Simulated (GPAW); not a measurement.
# Property calculation, with input and output: AlClF

AlClF, multiplicity 2, SMILES [F][Al][Cl], computed with revPBE/dzp, UKS, scalar-relativistic datasets (GPAW 26.7.0).

The geometry comes from this level: GFN2-xTB.

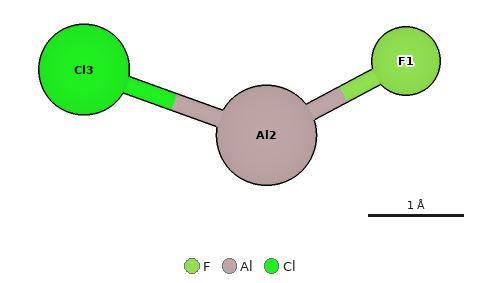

*The input geometry (ball-and-stick view, seen on its broad side; atoms are numbered from 1 in the order of the input). Sticks mark near contacts.*

Summary

| quantity | value |
| --- | --- |
| outcome | converged |
| energy relative to the program's reference atoms | −9.2025 eV |
| basis functions | 39 |
| largest force | 1.738 eV/Å |
| dipole moment | 0.99 D |
| hardware | 1 thread of Arm Neoverse V2, 24 GiB of memory available, shared host |
| wall time | 7.5 s |
| peak memory | 0.49 GiB |

Remarks

On so coarse a grid the energy depends on the position of the molecule, which gives spurious forces.

The input (run.py)
```python
import numpy as np
from ase.io import read
from ase.units import Debye
from gpaw import GPAW

# Set up the molecule
atoms = read('run.xyz')
atoms.center(vacuum=4.5)
atoms.set_initial_magnetic_moments([0.333333, 0.333333, 0.333333])

# GPAW settings
dft = GPAW(mode='lcao',
           basis='dzp',
           h=0.22,
           xc='revPBE',
           occupations={'name': 'fermi-dirac', 'width': 0.01, 'fixmagmom': True},
           maxiter=100,
           symmetry='off',
           txt='run.txt')
atoms.calc = dft

energy = atoms.get_potential_energy()
print(f'Energy: {energy:.5f} eV')
forces = atoms.get_forces()
print('Forces (eV/Ang)')
for symbol, f in zip(atoms.symbols, forces):
    print(f'{symbol:2} {f[0]:9.4f} {f[1]:9.4f} {f[2]:9.4f}')
dipole = atoms.get_dipole_moment() / Debye
print(f'Dipole = {np.linalg.norm(dipole):.3f} D')
print('Moments:', atoms.get_magnetic_moments().round(3))
```

File run.xyz
```
3

F     -1.102140     1.122520    -0.489250
Al    -0.334980    -0.328550    -0.216760
Cl     1.437120    -0.793970     0.706020
```

Launch command:
```bash
OMP_NUM_THREADS=1 python run.py
```

The program's output
```
Energy: -9.20245 eV
Forces (eV/Ang)
F    -0.0303    1.4575    0.1094
Al   -1.2084   -0.9894   -0.7627
Cl    1.4751   -0.1079    0.8115
Dipole = 0.987 D
Moments: [0.047 0.238 0.058]
```
